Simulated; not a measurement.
# TaN/MoS₂/Mg, plane by plane

A film of MoS₂ between TaN and Mg, with empty space beyond the electrodes. The atoms were relaxed with PBE with D3(BJ) dispersion.

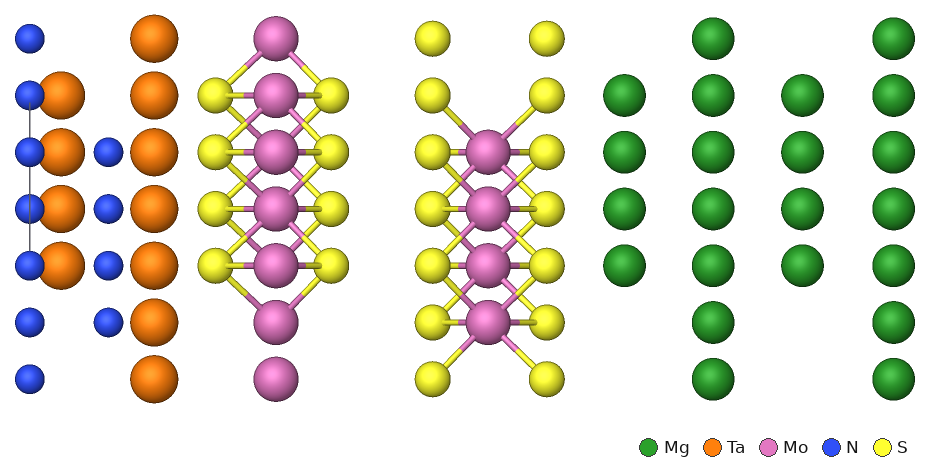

Left to right the picture shows four planes of TaN, six planes that each hold Mo or S, and four planes of Mg. From its first to its last plane the MoS₂ film measures 9.25 Å. Next to it the electrodes' nearest planes stand 1.71 Å away on the left and 2.17 Å on the right. To share one net in the plane, the materials are stretched (+) or compressed (−) along the interface: TaN by +1.4 % and Mg by −0.6 %.

| plane | atoms | distance to the next (Å) |
| --- | --- | --- |
| 1 | 1 N | 0.87 |
| 2 | 1 Ta | 1.32 |
| 3 | 1 N | 1.28 |
| 4 | 1 Ta | 1.71 |
| 5 | 1 S | 1.69 |
| 6 | 1 Mo | 1.54 |
| 7 | 1 S | 2.83 |
| 8 | 1 S | 1.55 |
| 9 | 1 Mo | 1.64 |
| 10 | 1 S | 2.17 |
| 11 | 1 Mg | 2.48 |
| 12 | 1 Mg | 2.50 |
| 13 | 1 Mg | 2.54 |
| 14 | 1 Mg |  |

Run time: 71 s on 4 threads of Arm Neoverse V2, shared host (relaxation of atoms, PBE+D3(BJ), Mg2TaMoS2N, 14 atoms, k-mesh 8×8×1, cutoff 420 eV).
